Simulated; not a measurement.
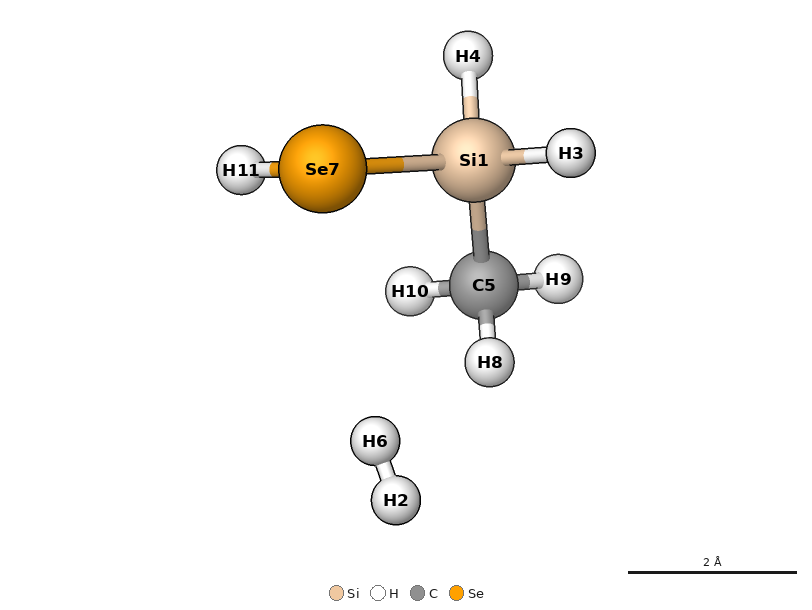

Atoms carry their numbers in the input. The geometry was computed by an optimisation with PBE0-D4/def2-TZVP. No frequency run is at hand to confirm it as a minimum.

Question: What is the geometry at C5?

Answer: C5 has 4 neighbours (Si1 at 1.86, H8 at 1.09, H9 at 1.09, H10 at 1.09 Å); the arrangement is tetrahedral.

Question: Describe the coordination of atom 1.

Answer: Si1 has 4 neighbours (H3 at 1.49, H4 at 1.49, C5 at 1.86, Se7 at 2.29 Å); the arrangement is tetrahedral.

Question: How are the neighbours of atom 7 arranged?

Answer: Se7 has 2 neighbours (Si1 at 2.29, H11 at 1.47 Å); the arrangement is bent.

The PBE0-D4/def2-TZVP run behind this (11 atoms in its input) took 46 s of wall time on 4 threads of Arm Neoverse V1. The host was shared with other jobs. The program was a development build.
